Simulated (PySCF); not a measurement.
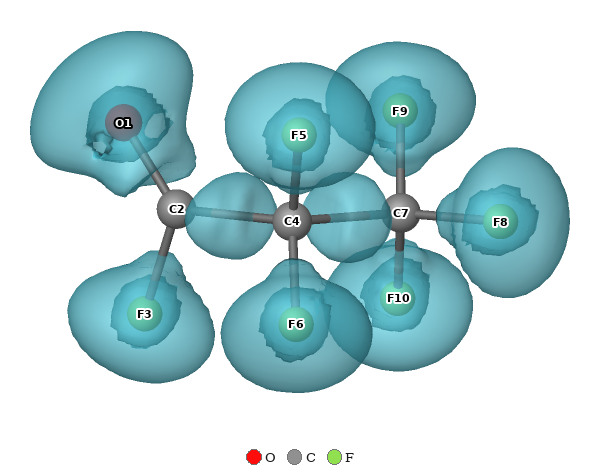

*C₃F₆O (SMILES O=C(F)C(F)(F)C(F)(F)F). Isosurface of the ELF at 0.75 (cyan), seen from one side. Only the valence region is drawn (cores and ρ < 0.01 e/Å³ removed).*

Geometry: GFN2-xTB.

The calculation used PySCF, CAM-B3LYP/def2-SVPD, SCF density, gas phase.

```
atom    x (Å)    y (Å)    z (Å)
   O   2.2270  -0.6329  -0.3513
   C   1.4465   0.1775  -0.0306
   F   1.6299   1.4862  -0.2156
   C   0.0642  -0.0667   0.6257
   F   0.0835  -1.2246   1.3096
   F  -0.2418   0.9145   1.4939
   C  -1.0544  -0.1456  -0.4624
   F  -2.2409  -0.3726   0.0774
   F  -0.7894  -1.1251  -1.3228
   F  -1.1156   0.9939  -1.1464
```

> What do the ELF domains correspond to?

At this value the surface marks out two regions between bonded C–C atoms (shared pairs), six regions on F in which the atom's valence shell and bonds are merged and one region on O in which the atom's valence shell and bonds are merged.

Values along some short contacts:
C–O (1.17 Å): the ELF peaks at about 0.85 between the atoms (a short, multiple covalent bond). C–F (1.32 Å): the ELF peaks at about 0.85 between the atoms, as expected for a shared but strongly polarised pair.

Timing: the TDDFT CAM-B3LYP/def2-SVPD run behind this (10 atoms in its input) needed 2.9 min of wall time on one thread (processor not recorded).
